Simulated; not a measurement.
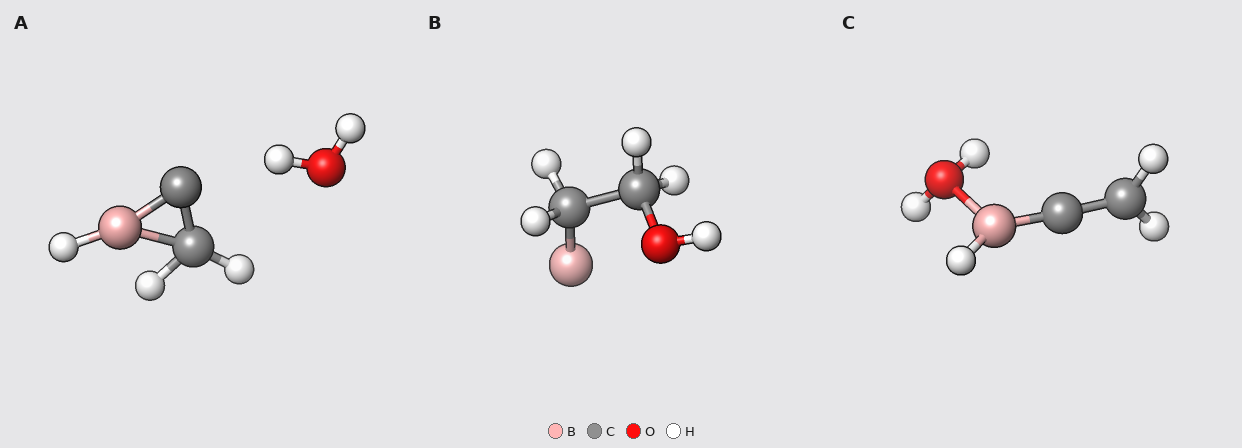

3 stationary structures of one formula. Geometries: PBE0-D4/def2-TZVP. Electronic energies: RHF-CCSD(T) (frozen core)/def2-TZVPP, without zero-point energy. No frequency run is at hand to confirm each as a minimum. Each is one conformer, not always the lowest.

### Which is lowest in energy, and by how much?

C is lowest; B lies 1.136 eV above it, A lies 1.758 eV above it.

Time and hardware: 3 timed runs behind this (CCSD(T)/def2-TZVPP; inputs of 9 atoms) needed 57 to 60 s of wall time each, on 2 threads of Arm Neoverse V1. The hosts were shared, so the times are rough. The program was a development build.
